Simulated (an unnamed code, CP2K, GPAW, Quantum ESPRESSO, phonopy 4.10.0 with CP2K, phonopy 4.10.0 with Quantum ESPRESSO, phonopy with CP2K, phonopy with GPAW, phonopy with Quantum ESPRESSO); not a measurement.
# SnCl2 (P-3m1): frozen phonons in the unit cell, part 3 of 3

Is this structure of SnCl2 (P-3m1) stable at the zone centre, and do the programs agree?

unnamed code; DFT LDA, scalar-relativistic, plane waves, PAW (first level; the others are named where they enter).

So far, highest optical zone-centre mode (no LO-TO term) (cm⁻¹): step 6 (reference phonons by linear response, LDA) 212; step 9 (from forces to phonons, GPAW LDA (own cell)) 211.

## (12) Displaced cells, Quantum ESPRESSO LDA (own cell)

Level of this step: DFT LDA, scalar-relativistic, plane waves, PseudoDojo norm-conserving pseudopotentials (Quantum ESPRESSO).

In this tall cell the chosen directions point almost along c, so the in-plane shifts are only some thousandths of an Å and the in-plane and shear modes carry more noise.

File forces.py:

```python
import os
import numpy as np
from ase.io import read, write
from ase.calculators.espresso import Espresso, EspressoProfile
from glob import glob

def calculator(label):
    return Espresso(profile=EspressoProfile(command='mpirun -n 2 pw.x -nk 2', pseudo_dir=os.path.abspath('pseudo')), directory=label,
                    pseudopotentials={'Sn': 'Sn.upf', 'Cl': 'Cl.upf'}, kpts=(6, 6, 1),
                    input_data=dict(ecutwfc=64.0, ecutrho=256.0, occupations='smearing', smearing='gaussian', degauss=0.002, conv_thr=1e-10,
                                    mixing_beta=0.7, electron_maxstep=200, tprnfor=True, tstress=False))

forces = []
for name in sorted(glob('POSCAR-*')):
    atoms = read(name, format='vasp')
    atoms.calc = calculator(name.replace('POSCAR', 'disp'))
    forces.append(atoms.get_forces())
    print(name, 'energy', round(atoms.get_potential_energy(), 6), 'eV  largest force', round(float(abs(forces[-1]).max()), 5), 'eV/A', flush=True)
np.save('forces.npy', np.array(forces))
```

File POSCAR:

```
Sn Cl
 1.0000000000000000
     4.1344534143396823    0.0000000000000000    0.0000000000000000
    -2.0672267071698407    3.5805416875814724    0.0000000000000000
     0.0000000000000000    0.0000000000000000   29.1999999999999957
 Sn  Cl 
   1   2
Direct
  0.0000000000000000  0.0000000000000000  0.3424658000000001
  0.3333333333333334  0.6666666666666667  0.3935148500000001
  0.6666666666666666  0.3333333333333334  0.2914167500000000
```

File displace.py:

```python
import phonopy
from phonopy.interface.calculator import read_crystal_structure, write_supercells_with_displacements

cell, info = read_crystal_structure('POSCAR', interface_mode='vasp')
ph = phonopy.Phonopy(cell, supercell_matrix=[1, 1, 1], primitive_matrix='P')
ph.generate_displacements(distance=0.01)
write_supercells_with_displacements('vasp', ph.supercell, ph.supercells_with_displacements)
ph.save('phonopy_disp.yaml')
print(len(ph.supercells_with_displacements), 'displaced supercells of', len(ph.supercell), 'atoms')
```

Run with:

```
> python displace.py
> python forces.py
```

Output:

```text
POSCAR-001 energy -3033.372568 eV  largest force 0.07188 eV/A
POSCAR-002 energy -3033.372723 eV  largest force 0.03935 eV/A
POSCAR-003 energy -3033.372744 eV  largest force 0.03716 eV/A
```

The largest force components lie between 0.037 and 0.072 eV/Å.

## (13) From forces to phonons, Quantum ESPRESSO LDA (own cell)

File phonons.py:

```python
import numpy as np
import phonopy

ph = phonopy.load('phonopy_disp.yaml', produce_fc=False, is_nac=False)
f = np.load('forces.npy')
ph.forces = f - f.mean(axis=1, keepdims=True)
ph.produce_force_constants()
ph.symmetrize_force_constants()
ph.run_qpoints([[0, 0, 0]])
print('THz', np.round(ph.qpoints.frequencies[0], 3))
ph.set_irreps([0, 0, 0], degeneracy_tolerance=0.05)
ph.show_irreps()
```

Run with:

```
> python phonons.py
```

Output:

```text
THz [-0.     0.     0.     2.245  2.245  4.595  4.595  5.315  6.322]

-------------------------------
  Irreducible representations
-------------------------------
q-point: [0. 0. 0.]
Point group: -3m
Point group at q-point: -3m

Original rotation matrices:

     1         2         3         4         5         6
 --------  --------  --------  --------  --------  --------
  1  0  0  -1  0  0   0 -1  0   0  1  0  -1  1  0   1 -1  0
  0  1  0   0 -1  0   1 -1  0  -1  1  0  -1  0  0   1  0  0
  0  0  1   0  0 -1   0  0  1   0  0 -1   0  0  1   0  0 -1

     7         8         9        10        11        12
 --------  --------  --------  --------  --------  --------
  0  1  0   0 -1  0   1 -1  0  -1  1  0  -1  0  0   1  0  0
  1  0  0  -1  0  0   0 -1  0   0  1  0  -1  1  0   1 -1  0
  0  0 -1   0  0  1   0  0 -1   0  0  1   0  0 -1   0  0  1

Transformation matrix:

 1.000  0.000  0.000
 0.000  1.000  0.000
 0.000  0.000  1.000

Rotation matrices after transformation matrix:

     E         i        C3        S6        C3        S6
 --------  --------  --------  --------  --------  --------
  1  0  0  -1  0  0   0 -1  0   0  1  0  -1  1  0   1 -1  0
  0  1  0   0 -1  0   1 -1  0  -1  1  0  -1  0  0   1  0  0
  0  0  1   0  0 -1   0  0  1   0  0 -1   0  0  1   0  0 -1

    C2'       sgd       C2'       sgd       C2'       sgd
 --------  --------  --------  --------  --------  --------
  0  1  0   0 -1  0   1 -1  0  -1  1  0  -1  0  0   1  0  0
  1  0  0  -1  0  0   0 -1  0   0  1  0  -1  1  0   1 -1  0
  0  0 -1   0  0  1   0  0 -1   0  0  1   0  0 -1   0  0  1

Character table:

  1 (  -0.000): Not found. Try adjusting tolerance value in IRREPS.
    ( 3,   0.0) ( 3, 180.0) ( 0,   0.0) ( 0,   0.0) ( 0,   0.0) ( 0,   0.0)
    ( 1, 180.0) ( 1,   0.0) ( 1, 180.0) ( 1,   0.0) ( 1, 180.0) ( 1,   0.0)

  4 (   2.245): Eu
    ( 2,   0.0) ( 2, 180.0) ( 1, 180.0) ( 1,   0.0) ( 1, 180.0) ( 1,   0.0)
    ( 0,   0.0) ( 0,   0.0) ( 0,   0.0) ( 0,   0.0) ( 0,   0.0) ( 0,   0.0)

  6 (   4.595): Eg
    ( 2,   0.0) ( 2,   0.0) ( 1, 180.0) ( 1, 180.0) ( 1, 180.0) ( 1, 180.0)
    ( 0,   0.0) ( 0,   0.0) ( 0,   0.0) ( 0,   0.0) ( 0,   0.0) ( 0,   0.0)

  8 (   5.315): A1g
    ( 1,   0.0) ( 1,   0.0) ( 1,   0.0) ( 1,   0.0) ( 1,   0.0) ( 1,   0.0)
    ( 1,   0.0) ( 1,   0.0) ( 1,   0.0) ( 1,   0.0) ( 1,   0.0) ( 1,   0.0)

  9 (   6.322): A2u
    ( 1,   0.0) ( 1, 180.0) ( 1,   0.0) ( 1, 180.0) ( 1,   0.0) ( 1, 180.0)
    ( 1, 180.0) ( 1,   0.0) ( 1, 180.0) ( 1,   0.0) ( 1, 180.0) ( 1,   0.0)
```

Numbers from this step:

```yaml
highest_optical_zone_centre_mode_no_lo_to_term: 210.9 cm⁻¹
lowest_optical_zone_centre_mode: 74.87 cm⁻¹
```

No LO-TO term; unit eigenvectors of the mass-weighted matrix. Modes at Γ, with each element's share of the kinetic energy:

```csv
mode,frequency (cm⁻¹),Sn %,Cl %
1,0.0,63,37
2,0.0,63,37
3,0.0,63,37
4,74.9,37,63
5,74.9,37,63
6,153.3,0,100
7,153.3,0,100
8,177.3,0,100
9,210.9,37,63
```

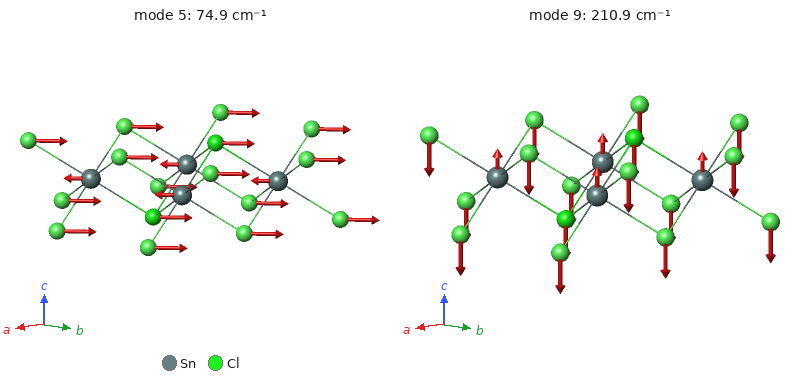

Displacement patterns of modes 5 and 9 at Γ; arrows are exaggerated. Some periodic images of atoms are drawn too.

The highest optical mode goes from 211.9 cm⁻¹ in the first level to 210.9 cm⁻¹, in a cell 0.1 % smaller.

## (14) Side by side: unnamed-code LDA and Quantum ESPRESSO LDA PseudoDojo 64 (own cell)

Modes are paired by rank here, not by symmetry.

Worked out from the results:

- root-mean-square difference: 2.39 cm⁻¹
- largest difference: 4.05 cm⁻¹

Mode numbers are those of the first run; the acoustic modes at Γ are left out. Frequencies side by side, by row:

```csv
q (reciprocal lattice),mode,unnamed-code LDA (cm⁻¹),Quantum ESPRESSO LDA PseudoDojo 64 (own cell) (cm⁻¹)
0 0 0,4,70.82,74.87
0 0 0,5,70.82,74.87
0 0 0,6,153,153.3
0 0 0,7,153,153.3
0 0 0,8,176.9,177.3
0 0 0,9,211.9,210.9
```

The largest difference on the solved modes is 4.0 cm⁻¹, 1.9 % of the first level's highest frequency, between 71 and 75 cm⁻¹ as paired by rank.

## (15) Relaxing the atoms, CP2K LDA DZVP-MOLOPT-SR-GTH

The cell is kept, and the atoms are brought to rest at this level, so that the force constants belong to its own geometry. Gaussian orbitals (DZVP-MOLOPT-SR-GTH) carry the states and a plane-wave grid the density; both limit the forces.

This step: DFT LDA, Gaussian and plane waves, DZVP-MOLOPT-SR-GTH basis, GTH pseudopotentials (CP2K 2026.2).

File relax.py:

```python
import os
import numpy as np
from ase.io import read, write
from ase.units import Rydberg
from ase.calculators.cp2k import CP2K
from ase.constraints import FixSymmetry
from ase.optimize import BFGS

INP = '''&FORCE_EVAL
 &DFT
  &XC
   &XC_FUNCTIONAL PADE
   &END
  &END
  &MGRID
   REL_CUTOFF 60
  &END
  &QS
   EPS_DEFAULT 1E-12
  &END
  &KPOINTS
   SCHEME MONKHORST-PACK 6 6 1
   GAMMA_CENTERED T
  &END
  &SCF
   EPS_SCF 2E-8
   SCF_GUESS ATOMIC
   ADDED_MOS 8
   &DIAGONALIZATION
   &END
   &MIXING
    METHOD BROYDEN_MIXING
    ALPHA 0.2
    NBUFFER 10
   &END
   &SMEAR
    METHOD FERMI_DIRAC
    ELECTRONIC_TEMPERATURE 300
   &END
  &END
 &END
&END'''

def calculator(label):
    return CP2K(command='mpirun -n 2 cp2k.psmp -s', label=label, xc=None, basis_set='DZVP-MOLOPT-SR-GTH', basis_set_file='BASIS_MOLOPT',
                potential_file='GTH_POTENTIALS', pseudo_potential='GTH-PADE', cutoff=800 * Rydberg, max_scf=200,
                stress_tensor=False, print_level='MEDIUM', inp=INP)

atoms = read('POSCAR')
atoms.set_constraint(FixSymmetry(atoms, symprec=1e-3))
atoms.calc = calculator('relax')
opt = BFGS(atoms, trajectory='relax.traj')
if not opt.run(fmax=0.002, steps=80):
    raise RuntimeError('relaxation not converged')
print('cell', atoms.cell.cellpar().round(4), 'volume per atom', round(atoms.get_volume() / len(atoms), 4))
```

File POSCAR:

```
Sn Cl
 1.0000000000000000
     4.1359134385575906    0.0000000000000000    0.0000000000000000
    -2.0679567192787953    3.5818061056443233    0.0000000000000000
     0.0000000000000000    0.0000000000000000   29.1999999999999993
 Sn  Cl 
   1   2
Direct
  0.0000000000000000  0.0000000000000000  0.3424657533999999
  0.3333333333333333  0.6666666666666666  0.3934220523788639
  0.6666666666666665  0.3333333333333333  0.2915094544211359
```

Run with:

```
> python relax.py
```

Output:

```text
[clock times left out]
Step          Energy          fmax
BFGS:    0     -914.533397        0.065153
BFGS:    1     -914.533515        0.061233
BFGS:    2     -914.534408        0.000256
cell [  4.1359   4.1359  29.2     90.      90.     120.    ] volume per atom 144.19
```

Relaxation path:

```csv
step,energy less that of the first step (eV),largest force (eV/Å)
1,0.0000,0.0652
2,-0.0001,0.0612
3,-0.0010,0.0003
```

The atoms that moved most (Å):

```csv
atom,dx,dy,dz,length
Cl3,0.000,0.000,-0.015,0.015
Cl2,0.000,0.000,0.015,0.015
```

The relaxed structure:

```cif
data_structure
_symmetry_space_group_name_H-M 'P 1'
_symmetry_Int_Tables_number 1
_cell_length_a 4.1359
_cell_length_b 4.1359
_cell_length_c 29.2000
_cell_angle_alpha 90.000
_cell_angle_beta 90.000
_cell_angle_gamma 120.000
_cell_volume 432.57
loop_
_atom_site_label
_atom_site_type_symbol
_atom_site_fract_x
_atom_site_fract_y
_atom_site_fract_z
_atom_site_occupancy
Sn1 Sn 0.00000 0.00000 0.34247 1
Cl2 Cl 0.33333 0.66667 0.39395 1
Cl3 Cl 0.66667 0.33333 0.29098 1
```

Worked out from the results:

```
area per atom : 4.938 Å²
```

The free energy falls by 0.3 meV an atom, and the optimiser's largest gradient ends at 2.6e-4 eV/Å.

## (16) Displaced cells, CP2K LDA DZVP-MOLOPT-SR-GTH

In this tall cell the chosen directions point almost along c, so the in-plane shifts are only some thousandths of an Å and the in-plane and shear modes carry more noise.

File forces.py:

```python
import os
import numpy as np
from ase.io import read, write
from ase.units import Rydberg
from ase.calculators.cp2k import CP2K
from glob import glob

INP = '''&FORCE_EVAL
 &DFT
  &XC
   &XC_FUNCTIONAL PADE
   &END
  &END
  &MGRID
   REL_CUTOFF 60
  &END
  &QS
   EPS_DEFAULT 1E-12
  &END
  &KPOINTS
   SCHEME MONKHORST-PACK 6 6 1
   GAMMA_CENTERED T
  &END
  &SCF
   EPS_SCF 2E-8
   SCF_GUESS ATOMIC
   ADDED_MOS 8
   &DIAGONALIZATION
   &END
   &MIXING
    METHOD BROYDEN_MIXING
    ALPHA 0.2
    NBUFFER 10
   &END
   &SMEAR
    METHOD FERMI_DIRAC
    ELECTRONIC_TEMPERATURE 300
   &END
  &END
 &END
&END'''

def calculator(label):
    return CP2K(command='mpirun -n 2 cp2k.psmp -s', label=label, xc=None, basis_set='DZVP-MOLOPT-SR-GTH', basis_set_file='BASIS_MOLOPT',
                potential_file='GTH_POTENTIALS', pseudo_potential='GTH-PADE', cutoff=800 * Rydberg, max_scf=200,
                stress_tensor=False, print_level='MEDIUM', inp=INP)

forces = []
for name in sorted(glob('POSCAR-*')):
    atoms = read(name, format='vasp')
    atoms.calc = calculator(name.replace('POSCAR', 'disp'))
    forces.append(atoms.get_forces())
    print(name, 'energy', round(atoms.get_potential_energy(), 6), 'eV  largest force', round(float(abs(forces[-1]).max()), 5), 'eV/A', flush=True)
    atoms.calc.close()
np.save('forces.npy', np.array(forces))
```

File POSCAR:

```
Sn Cl
 1.0000000000000000
     4.1359134160200428    0.0000000000000000    0.0000000000000000
    -2.0679567080100214    3.5818060861262349    0.0000000000000000
     0.0000000000000000    0.0000000000000000   29.1999999999999957
 Sn  Cl 
   1   2
Direct
  0.0000000000000000  0.0000000000000000  0.3424658000000001
  0.3333333333333334  0.6666666666666667  0.3939519500000001
  0.6666666666666666  0.3333333333333334  0.2909796500000000
```

displace.py is that of step 12.

Run with:

```
> python displace.py
> python forces.py
```

Output:

```text
POSCAR-001 energy -914.534041 eV  largest force 0.07395 eV/A
POSCAR-002 energy -914.534215 eV  largest force 0.0389 eV/A
POSCAR-003 energy -914.53421 eV  largest force 0.03946 eV/A
```

Numbers from this step:

```
net force left over, by displaced cell : 1.00e-5, 1.00e-5, 0 eV/Å
```

The largest force components lie between 0.039 and 0.074 eV/Å.

## (17) Force constants by phonopy, CP2K LDA DZVP-MOLOPT-SR-GTH

phonons.py is that of step 13.

Run with:

```
> python phonons.py
```

Output:

```text
THz [-0.     0.     0.     2.149  2.149  4.543  4.543  5.368  6.413]

-------------------------------
  Irreducible representations
-------------------------------
q-point: [0. 0. 0.]
Point group: -3m
Point group at q-point: -3m

Original rotation matrices:

     1         2         3         4         5         6
 --------  --------  --------  --------  --------  --------
  1  0  0  -1  0  0   0 -1  0   0  1  0  -1  1  0   1 -1  0
  0  1  0   0 -1  0   1 -1  0  -1  1  0  -1  0  0   1  0  0
  0  0  1   0  0 -1   0  0  1   0  0 -1   0  0  1   0  0 -1

     7         8         9        10        11        12
 --------  --------  --------  --------  --------  --------
[...]
Transformation matrix:

 1.000  0.000  0.000
 0.000  1.000  0.000
 0.000  0.000  1.000

Rotation matrices after transformation matrix:

     E         i        C3        S6        C3        S6
 --------  --------  --------  --------  --------  --------
[...]
C2'       sgd       C2'       sgd       C2'       sgd
 --------  --------  --------  --------  --------  --------
[...]
1  0  0  -1  0  0   0 -1  0   0  1  0  -1  1  0   1 -1  0
  0  0 -1   0  0  1   0  0 -1   0  0  1   0  0 -1   0  0  1

Character table:

  1 (  -0.000): Not found. Try adjusting tolerance value in IRREPS.
    ( 3,   0.0) ( 3, 180.0) ( 0,   0.0) ( 0,   0.0) ( 0,   0.0) ( 0,   0.0)
    ( 1, 180.0) ( 1,   0.0) ( 1, 180.0) ( 1,   0.0) ( 1, 180.0) ( 1,   0.0)

  4 (   2.149): Eu
    ( 2,   0.0) ( 2, 180.0) ( 1, 180.0) ( 1,   0.0) ( 1, 180.0) ( 1,   0.0)
[...]
6 (   4.543): Eg
[...]
8 (   5.368): A1g
[...]
9 (   6.413): A2u
    ( 1,   0.0) ( 1, 180.0) ( 1,   0.0) ( 1, 180.0) ( 1,   0.0) ( 1, 180.0)
    ( 1, 180.0) ( 1,   0.0) ( 1, 180.0) ( 1,   0.0) ( 1, 180.0) ( 1,   0.0)
```

Numbers from this step:

```yaml
highest_optical_zone_centre_mode_no_lo_to_term: 213.9 cm⁻¹
lowest_optical_zone_centre_mode: 71.67 cm⁻¹
```

No LO-TO term; unit eigenvectors of the mass-weighted matrix. The modes at Γ (shares of kinetic energy by element, %):

```csv
mode,frequency (cm⁻¹),Sn %,Cl %
1,0.0,63,37
2,0.0,63,37
3,0.0,63,37
4,71.7,37,63
5,71.7,37,63
6,151.5,0,100
7,151.5,0,100
8,179.0,0,100
9,213.9,37,63
```

The highest optical mode goes from 211.9 cm⁻¹ in the first level to 213.9 cm⁻¹ in the same cell.

## (18) The two compared: unnamed-code LDA and CP2K LDA DZVP-MOLOPT-SR-GTH 800

Modes are paired by rank here, not by symmetry.

Numbers from this step:

```
root-mean-square difference : 1.55 cm⁻¹
largest difference          : 2.17 cm⁻¹
```

Mode numbers are those of the first run; the acoustic modes at Γ are left out. Frequencies side by side, by row:

```csv
q (reciprocal lattice),mode,unnamed-code LDA (cm⁻¹),CP2K LDA DZVP-MOLOPT-SR-GTH 800 (cm⁻¹)
0 0 0,4,70.82,71.67
0 0 0,5,70.82,71.67
0 0 0,6,153,151.5
0 0 0,7,153,151.5
0 0 0,8,176.9,179.1
0 0 0,9,211.9,213.9
```

The largest difference on the solved modes is 2.2 cm⁻¹, 1.0 % of the first level's highest frequency.

## (19) The ladder

Results are set side by side.

Optical modes at the zone centre, no LO-TO term. Levels:

```csv
level,volume (Å³/atom),highest (cm⁻¹),median (cm⁻¹),lowest optical (cm⁻¹),imaginary modes,CPU time (s)
unnamed-code LDA,144.2,211.9,153,70.8,0,184.2
GPAW LDA 500 (own cell),143.5,211,152.5,71,0,-
Quantum ESPRESSO LDA PseudoDojo 64 (own cell),144.1,210.9,153.3,74.9,0,-
CP2K LDA DZVP-MOLOPT-SR-GTH 800,144.2,213.9,151.5,71.7,0,-
```

The highest mode spans 210.9 to 213.9 cm⁻¹ over the rows.

## (20) Summary of results

```yaml
space_group_after_relaxation: P-3m1
area_per_atom: 4.94 Å²
gap_on_the_k_mesh: 2.10 eV
highest_and_lowest_optical_mode_dft_lda: 212 and 71 cm⁻¹
highest_and_lowest_optical_mode_gpaw_lda_500_own_cell: 211 and 71 cm⁻¹
highest_and_lowest_optical_mode_quantum_espresso_lda_pseudodojo_64_own_cell: 211 and 75 cm⁻¹
highest_and_lowest_optical_mode_cp2k_lda_dzvp_molopt_sr_gth_800: 214 and 72 cm⁻¹
highest_optical_zone_centre_mode_no_lo_to_term_first_level: 211.9 cm⁻¹
```

What this shows: With unnamed-code LDA the optical modes of SnCl2 at the zone centre run from 71 to 212 cm⁻¹, so it is stable at Γ. In the first level's cell, CP2K LDA DZVP-MOLOPT-SR-GTH 800 misses unnamed-code LDA by 0.73 % of its highest frequency (root mean square). Each in its own relaxed cell, GPAW LDA 500 misses unnamed-code LDA by 0.23 %, and Quantum ESPRESSO LDA PseudoDojo 64, the farthest, misses it by 1.1 % of its highest frequency (root mean square). Of the further levels GPAW LDA 500 (own cell) and CP2K LDA DZVP-MOLOPT-SR-GTH 800 stand closest, 0.74 % apart by the same measure. Where modes are paired by rank, a crossing of modes can hide larger changes than these shares show. No row of the table has an imaginary mode at the zone centre; other wavevectors were not solved. These are harmonic frequencies at zero temperature: anharmonic shifts and linewidths and thermal expansion are left out. The sheet is repeated along c with vacuum between and no cut of the Coulomb interaction. The sheet was typed on a prototype.

[Host names and launcher messages were left out of these logs when they were recorded.]

[Logs are printed without paths, hosts, clocks, repeated set-up lines and the standing remarks that a program may print on its own settings, such as how far it seeks lower states.]

[Hosts, paths, dates, database ids (printed as entryN), source tags and the programs' standing remarks are cut or masked in the printed files.]

[This study's Quantum ESPRESSO runs used version 7.5.]
